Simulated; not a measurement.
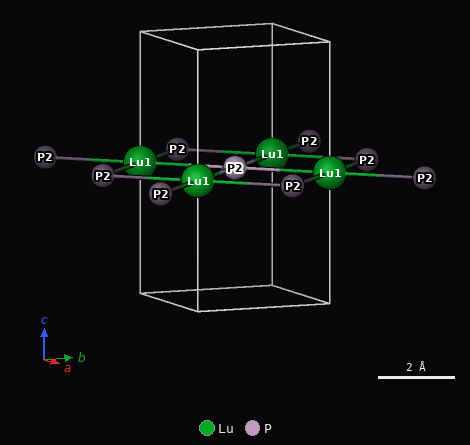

**Figure 1.** The structure (ball-and-stick view of the cell of the calculation, with the vacuum cut short, seen slightly off an axis; neighbours outside the cell are drawn fainter; atoms are numbered from 1 in the order of the input). Near neighbours in the crystal (not all of them lie inside the picture): Lu has 4 P at 2.70 Å; P has 4 Lu at 2.70 Å.

# LuP: single-point calculation

System: LuP (slab, 2 atoms in the cell).
Method: DFT, PBE, dispersion d3bjatm, plane waves, PAW, no spin polarisation.

Figures and captions count atoms from 1; the log counts them from 0 in places.

Log
```
Engine: dft, aarch64-unknown-linux-gnu
Pseudopotentials: kind: paw
Pseudopotential: Lu, paw, valence charge 25, recommended cutoff 420 eV (normal), Lu.paw
Pseudopotential: P, paw, valence charge 5, recommended cutoff 420 eV (normal), P.paw
Functional definition: PBE
  parameter kappa = 0.804
  parameter beta = 0.06672455060314922
  exchange = pbe_x(kappa = kappa, mu = beta*pi^2/3)
  correlation = pbe_c(beta = beta)
Crystal: 2 atoms, lattice volume = 407.198 Å³
Basis set: ecut = 550 eV, 11987 PW (Γ), exchange–correlation on 60×60×432 points (8 copies of the dense FFT grid, shifted against one another)
Bands: 19, of which v1, the nominal top of the filled ones, is band 15 counted from 1 (14 counted from 0)
Symmetry: 16 space group operations
Space group: P4/mmm (ITA 123), of the structure as read, at distance tolerance 7.4e-5 Å
k-points: 28 of 144
Non-local potential: Lu, projectors of the file, l = 0: 3, l = 1: 2, l = 2: 2, l = 3: 3
Non-local potential: P, projectors of the file, l = 0: 2, l = 1: 2, l = 2: 2
PAW form: soft (Blöchl's): semilocal exchange-correlation on the pseudo side does not see the compensation charge
PAW one-centre angular grid: Lu, 590 points (default); XC on 64 Gauss nodes
PAW one-centre angular grid: P, 110 points (default); XC on 64 Gauss nodes
Initial density: superposition of atomic densities (chi_scale 0.1, normalization cell, long waves kept (reshape's long-wave potential 0.01 eV rms))
Initial wavefunctions: pseudopotential atomic-orbital guess
Functional: x = pbe(κ = 0.804, μ = 0.2195149727645171), c = pbe(β = 0.06672455060314922)
SCF iter   1: F=—  HF=-15490.621304 eV  |F-HF|=—  |Δ(HF+E_count)|=         —  Δρ=1.46e-2  dr2=2.37e0  ethr=3.10e-3  ⟨swp⟩=11.2  Hψ=3927  notcnv=0
preconditioner: auto → LDOS  [metal: Δε(μ)=0.012 eV  Ē_g=8.002 eV  σ=0.100 eV  W_gap=0.07  n_scr=34 (ndim 8)  ℏωp=8.6 eV  f_vac=0.801  D(μ)=0.17/eV (n_scr^D=2)  β→1.0]
SCF iter   2: F=—  HF=-15490.395365 eV  |F-HF|=—  |Δ(HF+E_count)|=   2.26e-1  Δρ=1.42e-2  dr2=2.05e0  ethr=3.10e-3  ⟨swp⟩=4.7  Hψ=1545  notcnv=0  defer=2
SCF iter   3: F=—  HF=-15489.808799 eV  |F-HF|=—  |Δ(HF+E_count)|=   5.87e-1  Δρ=2.56e-3  dr2=7.38e-2  ethr=3.10e-3  ⟨swp⟩=4.0  Hψ=1541  notcnv=0
SCF iter   4: F=—  HF=-15489.794910 eV  |F-HF|=—  |Δ(HF+E_count)|=   1.39e-2  Δρ=6.55e-4  dr2=4.95e-3  ethr=2.46e-4  ⟨swp⟩=2.4  Hψ=1237  notcnv=0
SCF iter   5: F=—  HF=-15489.794181 eV  |F-HF|=—  |Δ(HF+E_count)|=   7.29e-4  Δρ=4.97e-4  dr2=8.53e-4  ethr=1.65e-5  ⟨swp⟩=3.0  Hψ=1247  notcnv=0
SCF iter   6: F=—  HF=-15489.793549 eV  |F-HF|=—  |Δ(HF+E_count)|=   6.33e-4  Δρ=9.49e-5  dr2=2.82e-5  ethr=2.84e-6  ⟨swp⟩=2.5  Hψ=1192  notcnv=0
SCF iter   7: F=—  HF=-15489.793588 eV  |F-HF|=—  |Δ(HF+E_count)|=   3.99e-5  Δρ=2.34e-5  dr2=3.34e-6  ethr=9.40e-8  ⟨swp⟩=3.8  Hψ=1306  notcnv=0
SCF iter   8: F=-15489.793589 eV  HF=-15489.793589 eV  |F-HF|=3.15e-8  |Δ(HF+E_count)|=   8.88e-7  Δρ=4.71e-6  dr2=6.35e-8  ethr=3.33e-10  ⟨swp⟩=11.7  Hψ=5005  notcnv=0
SCF 1 converged in 8 iterations: F = -15489.793589 eV  dr2 = 6.35e-8
  greatest PAW one-centre occupation: 0.998 electrons in one spin orbital (limit 2), on the Lu atom at site 0 (counted from 0), in its partial waves of l = 0
SCF converged after 8 iterations
Free energy (F): -15489.793589 eV
Harris-Foulkes:  -15489.793589 eV  (|F-HF|=3.15e-8)
Internal energy: -15489.792799 eV  (E = F + TS)
E sigma→0 (E₀):  -15489.793194 eV
Entropy (-TS):   -0.000790 eV (-0.395 meV/atom)
Fermi energy:    -3.385315 eV
--- Per-component energies (eV) ---
  E_band       = -489.124020
  E_kinetic    = 486.056210
  E_local      = -43210.590763  (includes V_loc(G=0)·N_el)
  E_nonlocal   = 610.171787
  E_hartree    = 20798.531898
  E_xc         = -278.918167
  E_vxc        = -317.904534  (∫ρ·V_xc dr)
  E_paw        = -7943.101808  (= ΣΔE_a)
  E_vpaw       = 346.115047  (= ΣTr[D̂ρ^β])
  E_aug_tail   = 0.000023  (compensation charges beyond the density's cutoff)
  E_ewald      = 14048.350405
  E_disp       = -0.292385  (pairwise vdW)
  E_smearing   = -0.000790  (= −TS)
  E_closure    = -0.000000  (closes the sum)
  Σ components = -15489.793589   (vs F -15489.793589, Δ=0.00e0)
--- Forces (eV/Å), atoms counted from 1 ---
  atom   1  Lu    -0.00000000    -0.00000000     0.00000000
  atom   2  P      0.00000000     0.00000000     0.00000000
  max |Σ_I F_I| component: 1.97e-31 eV/Å
--- 2D stress c σ (N/m, compression-positive) ---
       -2.060026       0.000000       0.000000
        0.000000      -2.060026       0.000000
        0.000000       0.000000       0.000000
  P = ½ c Tr σ = -2.0600 N/m
--- Band table (eV; the first three rows and the last of 28) ---
  k-point 0: bands = ["-60.1539", "-31.1600", "-30.6334", "-30.6334", "-13.6907", "-9.0024", "-8.9582", "-8.9582", "-8.8891", "-8.8695", "-8.8052", "-8.8052", "-5.3881", "-3.5882", "-3.3855", "-3.3855", "-2.9565", "-0.8508", "-0.4952"]
  k-point 1: bands = ["-60.1538", "-31.1594", "-30.6416", "-30.6325", "-13.6230", "-9.0010", "-8.9582", "-8.9574", "-8.8885", "-8.8700", "-8.8066", "-8.8023", "-5.3883", "-4.2835", "-3.6794", "-3.0337", "-2.7474", "-0.6324", "-0.4640"]
  k-point 2: bands = ["-60.1533", "-31.1578", "-30.6637", "-30.6300", "-13.4285", "-8.9972", "-8.9578", "-8.9554", "-8.8867", "-8.8713", "-8.8095", "-8.7941", "-5.3910", "-5.2364", "-4.2449", "-2.7984", "-2.2430", "-0.7604", "-0.3757"]
  k-point 27: bands = ["-60.1490", "-31.1429", "-30.7287", "-30.7287", "-12.6977", "-8.9813", "-8.9813", "-8.9716", "-8.8999", "-8.8681", "-8.7653", "-8.7653", "-5.5722", "-5.5722", "-3.7623", "-2.4502", "-2.4502", "-1.6532", "0.0140"]
```

The run was set up as follows.

Input file
```yaml
crystal:
  lattice:
    - [3.8134988726, 0.0, 0.0]
    - [0.0, 3.8134988726, 0.0]
    - [0.0, 0.0, 28.0]
  atoms:
    - { symbol: Lu, position: [0.0, 0.0, 0.5] }
    - { symbol: P, position: [0.5, 0.5, 0.5] }
  periodic: [true, true, false]
basis:
  ecutwfc: "550 eV"
kpoints:
  mp_grid: { grid: [12, 12, 1] }
hamiltonian:
  xc: pbe
  dispersion: d3bjatm
scf:
  occupations: { method: gaussian, width: 0.1 }
  initial_density: { chi_scale: 0.1 }
output:
  forces: true
  eigenvalues: true
  stress: true
```

Launch command:
```bash
dft run input.yaml --threads 2 --pin off --max-ram 5632MiB --backend cpu --events-out ev --progress --plain --runs-dir out
```

Summary

| quantity | value |
| --- | --- |
| outcome | converged |
| electrons treated | 30 |
| free energy | −15489.7936 eV |
| Fermi energy | −3.385 eV |
| gap on the k-point mesh | none (metallic) |
| largest force (length of the vector) | under 0.001 eV/Å |
| hardware | 2 threads of Arm Neoverse V1, 24 GiB of memory available, shared host |
| wall time | 11 s (CPU time 22 s) |
| peak memory | 0.78 GiB |

Settings chosen away from the usual ones: hamiltonian.dispersion set to d3bjatm (from d3bj); scf.initial_density.chi_scale set to 0.1; basis.ecutwfc set to 550 eV (from 420).
